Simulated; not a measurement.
# IF: crystal structure

IF in the orthorhombic space group Cmcm, with a = 7.822 Å, b = 3.952 Å and c = 7.569 Å. This is the relaxed structure, by PBEsol.

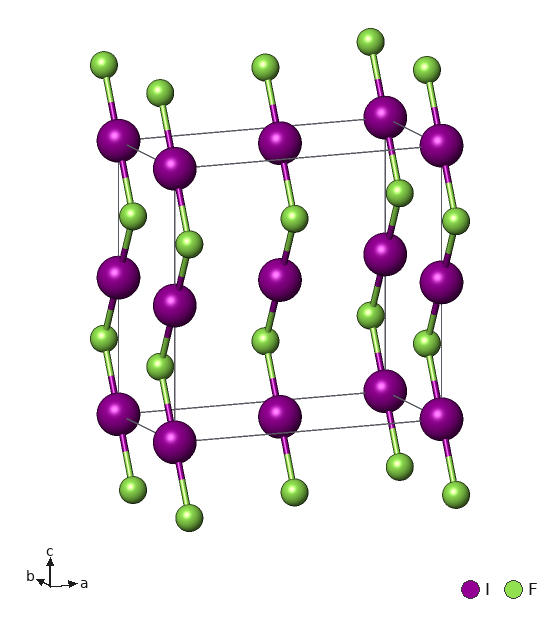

The frame is the conventional cell. Atoms beyond the cell are drawn where they complete the neighbours of those inside.

**How many F atoms surround each I, and how are they arranged?** Two F, in a straight line, 2.15 Å away.

**And seen from F: to which atoms is it bound?** To two I.

**Which formula do these two numbers give?** Each I has 2 bonds to F and each F has 2 to I, so there is 2/2 = 1 F for each I: IF.

The structure was constructed for the calculation and doesn't come from an experiment.

Run time: 78 s on 8 threads of Arm Neoverse V2, shared host (cell relaxation, PBEsol, IF, 4 atoms, k-mesh 8×8×4, cutoff 1142.9 eV).
